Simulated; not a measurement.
# Te on the O site in SiO₂: how the atoms around it move

Te on the O site in SiO₂, a crystal with space group P4₂/mnm: neutral, in a supercell of 96 atoms. The atoms were relaxed with r²SCAN.

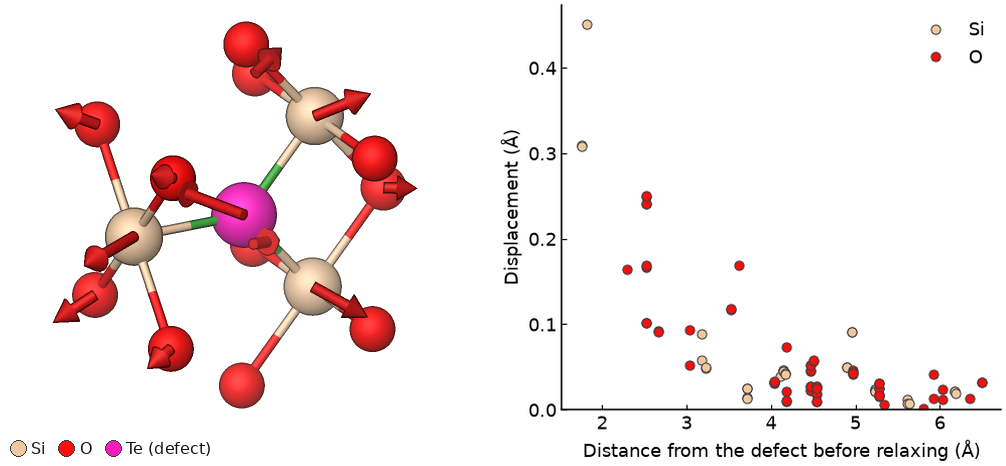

Left: the surroundings of the defect before relaxing, with arrows 3 times as long as the displacements. Right: how far each other atom moves.

The nearest neighbours of the Te atom are three Si. Their distance from it grows from 1.78 to 2.19 Å on average. Te itself leaves the site's centre by 0.49 Å. The largest displacement of another atom is 0.45 Å; beyond 5.0 Å, half the shortest distance between a defect and its periodic image, no atom moves by more than 0.05 Å.

The run (relaxation of atoms, r2SCAN, Si32TeO63, 96 atoms, k-mesh 1×1×1, cutoff 500 eV) took 1.9 min on 8 threads of Arm Neoverse V2, shared host.
